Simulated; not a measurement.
## Single-point calculation of Pt4CS8O

The run: single-point calculation of Pt4CS8O (slab, 14 atoms in the cell). Method and program: DFT, PBE, dispersion d3bj, plane waves, PAW, PAW set soft_1.

The run did not end well. Figures and captions count atoms from 1; the log counts them from 0 in places.

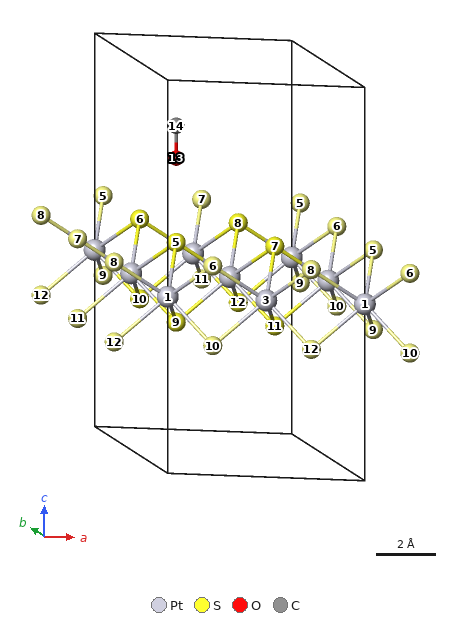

Figure 1. The structure (ball-and-stick view of the cell of the calculation, with the vacuum cut short, seen slightly off an axis; neighbours outside the cell are drawn fainter; atoms are numbered from 1 in the order of the input). An atom can appear more than once, as a periodic image. Near neighbours in the periodic cell (some may lie outside the picture): Pt has 6 S at 2.43 Å; S has 3 Pt at 2.43 Å; O has 1 C at 1.15 Å; C has 1 O at 1.15 Å.

## The input
```yaml
crystal:
  lattice:
    - [6.8569262214, -1.0e-10, 0.0]
    - [-3.4284631106, 5.9382722996, 0.0]
    - [0.0, 0.0, 21.5845040338]
  atoms:
    - { symbol: Pt, position: [0.0, 0.0, 0.2509787581] }
    - { symbol: Pt, position: [0.0, 0.5, 0.2509787581] }
    - { symbol: Pt, position: [0.5, 0.0, 0.2509787581] }
    - { symbol: Pt, position: [0.5, 0.5, 0.2509787581] }
    - { symbol: S, position: [0.1666666667, 0.3333333333, 0.3166393827] }
    - { symbol: S, position: [0.1666666667, 0.8333333333, 0.3166393827] }
    - { symbol: S, position: [0.6666666667, 0.3333333333, 0.3166393827] }
    - { symbol: S, position: [0.6666666667, 0.8333333333, 0.3166393827] }
    - { symbol: S, position: [0.1666666667, 0.3333333333, 0.1853181335] }
    - { symbol: S, position: [0.1666666667, 0.8333333333, 0.1853181335] }
    - { symbol: S, position: [0.6666666667, 0.3333333333, 0.1853181335] }
    - { symbol: S, position: [0.6666666667, 0.8333333333, 0.1853181335] }
    - { symbol: O, position: [0.1666666667, 0.3333333333, 0.4556279829] }
    - { symbol: C, position: [0.1666666667, 0.3333333333, 0.5089069462] }
basis:
  ecutwfc: 420
kpoints:
  mp_grid: { grid: [6, 6, 1] }
hamiltonian:
  xc: pbe
  pseudopotentials: { kind: paw, paw: { folder: soft_1 } }
  dispersion: d3bj
scf:
  occupations: { method: gaussian, width: 0.1 }
  mixing: { algorithm: broyden, beta: 1.0, ndim: 1, preconditioner: none }
  max_iter: 60
output:
  forces: true
  eigenvalues: true
efield:
  axis: 3
  dipole_correction: true
  ramp_width: 0.04
```

Run as:
```bash
dft run input.yaml --threads 1 --pin off --max-ram 3072MiB --backend cpu --events-out ev --progress --plain --runs-dir out
```

## Log
```
Engine: dft, x86_64-unknown-linux-gnu
Pseudopotentials: kind: paw
Pseudopotential: Pt, paw, valence charge 18, recommended cutoff 420 eV (normal), [file]
Pseudopotential: S, paw, valence charge 6, recommended cutoff 420 eV (normal), [file]
Pseudopotential: O, paw, valence charge 6, recommended cutoff 420 eV (normal), [file]
Pseudopotential: C, paw, valence charge 4, recommended cutoff 420 eV (normal), [file]
Functional definition: PBE
  parameter kappa = 0.804
  parameter beta = 0.06672455060314922
  exchange = pbe_x(kappa = kappa, mu = beta*pi^2/3)
  correlation = pbe_c(beta = beta)
Crystal: 14 atoms, lattice volume = 878.884 Å³
Basis set: ecut = 420 eV, 17221 PW (Γ), exchange–correlation on 96×96×300 points (8 copies of the dense FFT grid, shifted against one another)
Bands: 79, of which v1, the nominal top of the filled ones, is band 65 counted from 1 (64 counted from 0)
Symmetry: 6 space group operations
Space group: P3m1 (ITA 156), of the structure as read, at distance tolerance 9.6e-5 Å
k-points: 7 of 36 (time reversal used)
Non-local potential: Pt, projectors of the file, l = 0: 3, l = 1: 2, l = 2: 2, l = 3: 1
Non-local potential: S, projectors of the file, l = 0: 2, l = 1: 2, l = 2: 1
Non-local potential: O, projectors of the file, l = 0: 2, l = 1: 2, l = 2: 1
Non-local potential: C, projectors of the file, l = 0: 2, l = 1: 2, l = 2: 1
PAW form: soft (Blöchl's): semilocal exchange-correlation on the pseudo side does not see the compensation charge
PAW one-centre angular grid: Pt, 590 points (default); XC on 64 Gauss nodes
PAW one-centre angular grid: S, 110 points (default); XC on 64 Gauss nodes
PAW one-centre angular grid: O, 110 points (default); XC on 64 Gauss nodes
PAW one-centre angular grid: C, 110 points (default); XC on 64 Gauss nodes
Initial wavefunctions: pseudopotential atomic-orbital guess
Functional: x = pbe(κ = 0.804, μ = 0.2195149727645171), c = pbe(β = 0.06672455060314922)
SCF iter   1: F=—  HF=-58137.488976 eV  |F-HF|=—  |Δ(HF+E_count)|=         —  Δρ=5.04e-2  dr2=2.76e1  ethr=3.10e-3  p=0.000 e·Å  D=6.21e-7 V/Å  ΔV_dip=-0.00 eV  dr2_dipole=2.30e-3  V_vac-E_F(+/−)=4.70/4.70 eV  ⟨swp⟩=8.7  Hψ=2691  notcnv=0
efield: sawtooth ramp at fractional position 0.8271 (placed from the atoms, in the widest stretch of the axis that holds none; the zero of the levels goes with the place), width 0.0400; the density the first Hamiltonian is built on has a dipole p = 0.000 e·Å; the dipole correction subtracts the counter field D = 6.21e-7 V/Å, which shifts the + side's vacuum level by -0.00 eV against the − side's; the planar-averaged density in the ramp window peaks in size at 4.4e-6 e/Å³
SCF iter   2: F=—  HF=-58205.348454 eV  |F-HF|=—  |Δ(HF+E_count)|=    6.79e1  Δρ=1.32e-1  dr2=3.15e2  ethr=3.10e-3  p=0.150 e·Å  D=3.08e-2 V/Å  ΔV_dip=-0.66 eV  dr2_dipole=4.19e-3  V_vac-E_F(+/−)=7.61/8.27 eV  ⟨swp⟩=4.9  Hψ=1890  notcnv=0  defer=41  κ⁻¹=1.0e0(r=1)
SCF iter   3: F=—  HF=-58133.667365 eV  |F-HF|=—  |Δ(HF+E_count)|=    7.17e1  Δρ=1.44e-2  dr2=3.81e0  ethr=3.10e-3  p=0.105 e·Å  D=2.16e-2 V/Å  ΔV_dip=-0.47 eV  dr2_dipole=1.77e-1  V_vac-E_F(+/−)=4.22/4.68 eV  ⟨swp⟩=4.0  Hψ=1654  notcnv=0  defer=33  κ⁻¹=1.0e0(r=1)
SCF iter   4: F=—  HF=-58148.558317 eV  |F-HF|=—  |Δ(HF+E_count)|=    1.49e1  Δρ=4.52e-2  dr2=1.47e2  ethr=2.93e-3  p=-1.215 e·Å  D=-2.50e-1 V/Å  ΔV_dip=5.40 eV  dr2_dipole=3.01e1  V_vac-E_F(+/−)=8.75/3.35 eV  ⟨swp⟩=5.3  Hψ=1586  notcnv=1  defer=41  κ⁻¹=1.0e0(r=1)
SCF iter   5: F=—  HF=-58136.439487 eV  |F-HF|=—  |Δ(HF+E_count)|=    1.21e1  Δρ=3.03e-2  dr2=3.60e1  ethr=2.93e-3  p=0.424 e·Å  D=8.72e-2 V/Å  ΔV_dip=-1.88 eV  dr2_dipole=6.47e0  V_vac-E_F(+/−)=4.82/6.70 eV  ⟨swp⟩=5.0  Hψ=1458  notcnv=0  defer=53  κ⁻¹=1.0e0(r=1)
SCF iter   6: F=—  HF=-58140.978058 eV  |F-HF|=—  |Δ(HF+E_count)|=    4.54e0  Δρ=5.20e-2  dr2=3.97e1  ethr=2.93e-3  p=-0.109 e·Å  D=-2.24e-2 V/Å  ΔV_dip=0.48 eV  dr2_dipole=3.84e-2  V_vac-E_F(+/−)=5.14/4.65 eV  ⟨swp⟩=5.0  Hψ=1564  notcnv=0  defer=32  κ⁻¹=1.0e0(r=1)
SCF iter   7: F=—  HF=-58265.205814 eV  |F-HF|=—  |Δ(HF+E_count)|=    1.24e2  Δρ=1.50e-1  dr2=2.87e3  ethr=2.93e-3  p=-3.406 e·Å  D=-7.01e-1 V/Å  ΔV_dip=15.13 eV  dr2_dipole=1.71e3  V_vac-E_F(+/−)=11.28/-3.85 eV  ⟨swp⟩=18.6  Hψ=5204  notcnv=0  defer=48  κ⁻¹=1.0e0(r=1)
SCF iter   8: F=—  HF=-58293.020200 eV  |F-HF|=—  |Δ(HF+E_count)|=    2.78e1  Δρ=2.14e-1  dr2=2.90e3  ethr=2.93e-3  p=2.680 e·Å  D=5.52e-1 V/Å  ΔV_dip=-11.91 eV  dr2_dipole=1.67e3  V_vac-E_F(+/−)=-3.09/8.80 eV  ⟨swp⟩=18.6  Hψ=5055  notcnv=0  defer=43  κ⁻¹=1.0e0(r=1)
SCF iter   9: F=—  HF=-60977.010390 eV  |F-HF|=—  |Δ(HF+E_count)|=    2.68e3  Δρ=3.88e-1  dr2=7.47e3  ethr=2.93e-3  p=0.288 e·Å  D=5.93e-2 V/Å  ΔV_dip=-1.28 eV  dr2_dipole=1.15e1  V_vac-E_F(+/−)=143.29/144.52 eV  ⟨swp⟩=38.9  Hψ=13474  notcnv=0  defer=67  κ⁻¹=1.0e0(r=1)
SCF iter  10: F=—  HF=-68354.029801 eV  |F-HF|=—  |Δ(HF+E_count)|=    7.38e3  Δρ=4.83e-1  dr2=4.07e4  ethr=2.93e-3  p=-77.551 e·Å  D=-1.60e1 V/Å  ΔV_dip=344.63 eV  dr2_dipole=3.00e4  V_vac-E_F(+/−)=328.76/-15.51 eV  ⟨swp⟩=46.0  Hψ=28190  notcnv=119  defer=92  κ⁻¹=1.0e0(r=1)
SCF iter  11: F=—  HF=-78425.965615 eV  |F-HF|=—  |Δ(HF+E_count)|=    1.01e4  Δρ=9.30e-1  dr2=1.14e5  ethr=2.93e-3  p=82.377 e·Å  D=1.70e1 V/Å  ΔV_dip=-366.08 eV  dr2_dipole=1.08e5  V_vac-E_F(+/−)=-17.50/347.64 eV  ⟨swp⟩=46.0  Hψ=30627  notcnv=49  defer=83  κ⁻¹=1.0e0(r=1)
SCF iter  12: F=—  HF=-106661.343125 eV  |F-HF|=—  |Δ(HF+E_count)|=    2.82e4  Δρ=1.01e0  dr2=6.01e4  ethr=2.93e-3  p=33.422 e·Å  D=6.88e0 V/Å  ΔV_dip=-148.53 eV  dr2_dipole=1.06e2  V_vac-E_F(+/−)=913.20/1060.38 eV  ⟨swp⟩=46.0  Hψ=30925  notcnv=179  defer=88  κ⁻¹=1.0e0(r=1)
```

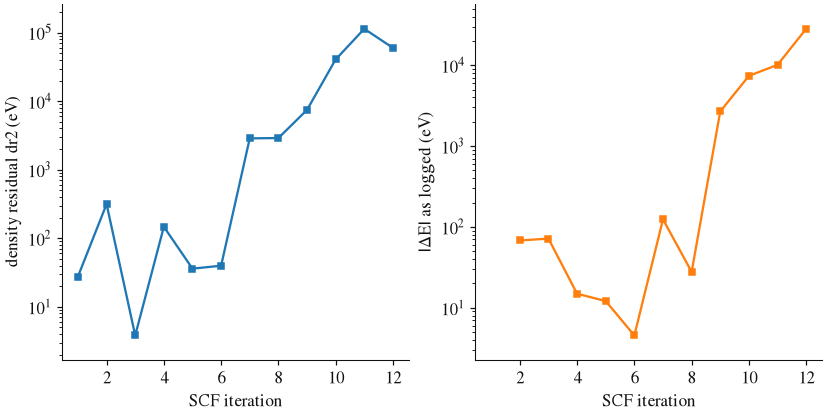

Figure 2. Convergence of the self-consistent field: density residual dr2 and size of the energy change against the SCF iteration. The run ended after 12 iterations.

## What the run reported

```tsv
quantity	value
outcome	stopped at the time limit
hardware	1 thread of Intel Xeon (Sapphire Rapids), 32 GiB of memory available, shared host
wall time	3.5 min
peak memory	1 GiB
```

## What went wrong

This input holds a deliberate fault: mixing far too strong (`scf.mixing`). Undamped mixing lets the charge slosh. The run was cut off by its time limit, so the output is incomplete.
